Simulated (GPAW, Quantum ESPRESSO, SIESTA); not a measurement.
# Out-of-plane response of diamond Si under biaxial strain, QE, PBE

Calculated with Quantum ESPRESSO 7.5: PBE; plane waves, GBRV 1.5 ultrasoft, 45/270 Ry; k-mesh 4×4×4. The first two cell vectors are strained alike from typed lattice constants; the third vector's length and the atoms are relaxed.

| in-plane strain (%) | 100 ln(c/c at zero strain) |
| --- | --- |
| -4 | 2.841 |
| -3 | 2.124 |
| -2 | 1.346 |
| -1 | 0.619 |
| 0 | 0 |
| +1 | -0.792 |
| +2 | -1.513 |
| +3 | ? |
| +4 | -3.184 |

**Question.** Fit a second-order form in the logarithmic strain to the rows given and interpolate to the withheld row.

**Working.**

With u = ln[(1 + ε)/(1 + ε0)], counted from the row at ε0 = +0 % where y0 = 0, a second-order form y = y0 + a u + b u² makes v = (y − y0)/u a line in u.

```
         u         v
-0.0408220  -69.5948
-0.0304592  -69.7326
-0.0202027  -66.6247
-0.0100503  -61.5900
0.00995033  -79.5953
 0.0198026  -76.4040
 0.0392207  -81.1816
```

With n = 7: mean u = -0.00465151, mean v = -72.1033, Σ(u − ū)² = 0.0049813, Σ(u − ū)(v − v̄) = -0.90672. Slope b = -0.90672 / 0.0049813 = -182.03; intercept a = v̄ − b ū = -72.950.

At the withheld row u = 0.02956, v = a + b u = -78.33, and y = y0 + u v.

Prediction at +3: -2.315. The run gave -2.328, so the fit is high by 0.013 (0.54 % of the value).

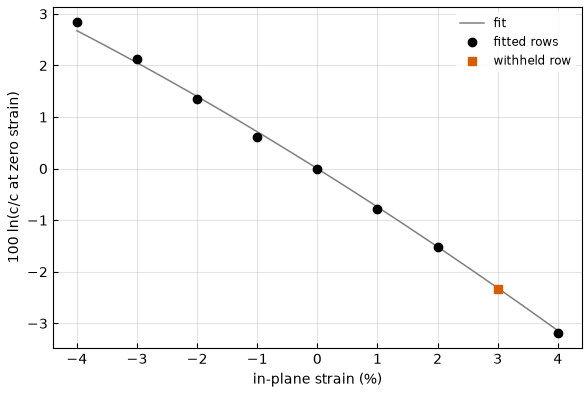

The fit, the rows that it rests on and the withheld row.

The first-order term says that the third edge changes by -0.73 % for each per cent of in-plane stretch at ε0. The second-order term makes up 6.9 % of v at the withheld row. Among the rows given, the largest miss of the fit is at -4, by 0.17 (2.8 % of the range of the table).

Limits: The nuclei are static. The DFT runs use Fermi–Dirac occupations of width 0.01 eV, and energies are free energies. The rows don't follow a smooth parabola (r.m.s. departure 0.7 % of their range), so v is no line in u and the first-order term is poorly fixed; a kink, the k-mesh or scatter of the relaxations can each do this.

Measured cost of this study's runs, whether or not they are used above (Quantum ESPRESSO's pw.x, PBE, Si, 8 atoms, k-mesh 4×4×4), all on 2 MPI ranks of AMD EPYC 9B45 (Zen 5), shared host:

| run | runs | wall time |
| --- | --- | --- |
| cell relaxation | 9 | 15 to 56 s each |
| SCF | 9 | 8.6 to 14 s each |

[Logs are printed without paths, hosts, clocks, repeated set-up lines and the standing remarks that a program may print on its own settings, such as how far it seeks lower states.]

[Hosts, paths, dates, database ids (printed as entryN), source tags and the programs' standing remarks are cut or masked in the printed files.]
